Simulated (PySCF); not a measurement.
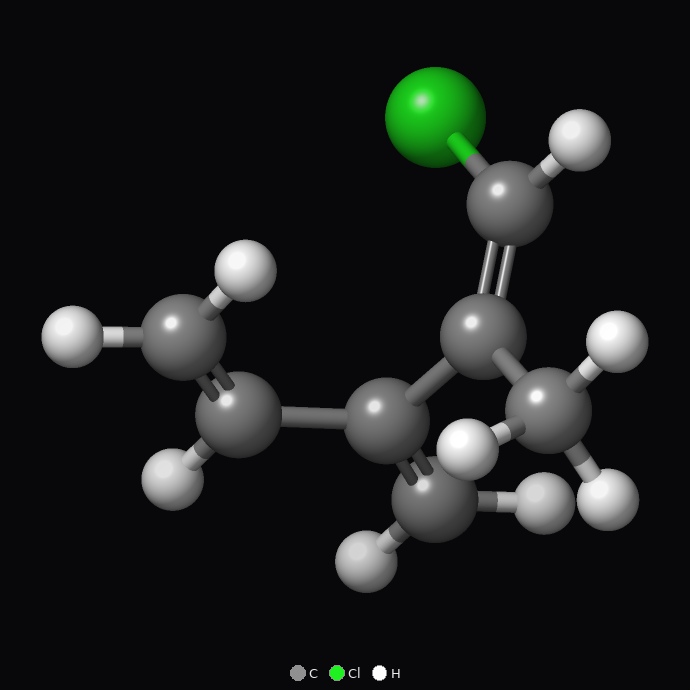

The geometry was computed by an optimisation with GFN2-xTB. No frequency run is at hand to confirm it as a minimum. Method: CAM-B3LYP/def2-SVPD, gas phase (PySCF 2.14.0). Excitations: vertical, linear response.

Predict the main results.

The species is C7H9Cl (`C=CC(=C)/C(C)=C\Cl`).
- dipole moment: 1.83 D
- HOMO energy (Kohn–Sham orbital): −8.12 eV
- LUMO energy (Kohn–Sham orbital): 0.12 eV
- HOMO–LUMO gap: 8.23 eV
- mean static polarisability: 99.1 bohr³
- lowest vertical singlet excitation: 5.50 eV
- its oscillator strength: 0.020
- brightest of the 8 lowest singlets: 5.83 eV
- its oscillator strength: 0.49

The TDDFT CAM-B3LYP/def2-SVPD run behind this (17 atoms in its input) took 53 s of wall time on one thread of Arm Neoverse V2, with a peak memory of 1 GiB. The host was shared, so the time is rough.
